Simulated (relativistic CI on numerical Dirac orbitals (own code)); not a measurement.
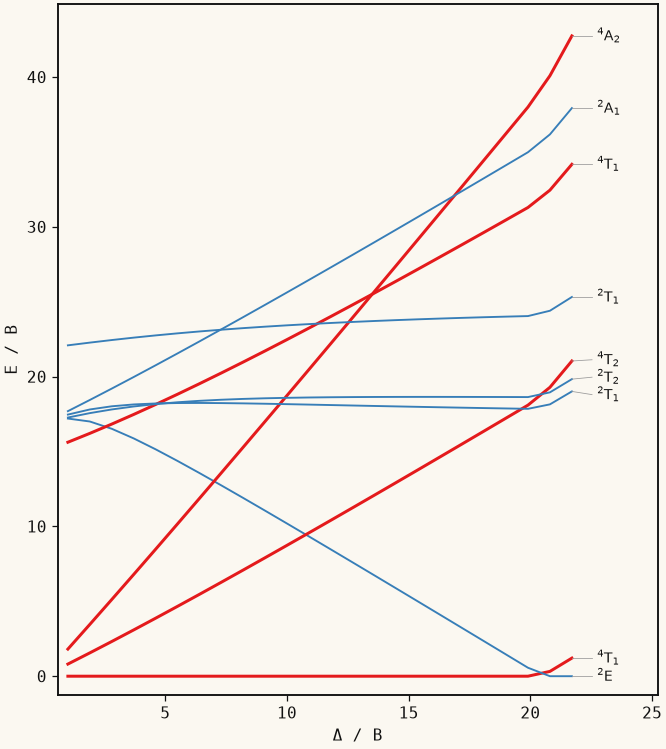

Energies of the terms of d³ in a tetrahedral field as Δ is swept, with B = 610 cm⁻¹, C = 2,620 cm⁻¹. Parametric ligand-field model of a d shell (Racah B and C, crystal field, no spin-orbit coupling), computed by exact diagonalisation. Parity subscripts are left off.

What does the diagram show?

The ground state changes: ⁴T₁ from Δ/B = 1.00, then ²E from Δ/B = 20.8. This is a change of spin, from S = 1.5 to S = 0.5, between Δ/B = 19.9 and Δ/B = 20.8. At Δ/B = 12.7 the lowest spin-allowed transitions from ⁴T₁ go to ⁴T₂ at 6,860 cm⁻¹ (1460 nm), ⁴A₂ at 14,600 cm⁻¹ (684 nm) and ⁴T₁ at 15,100 cm⁻¹ (661 nm).
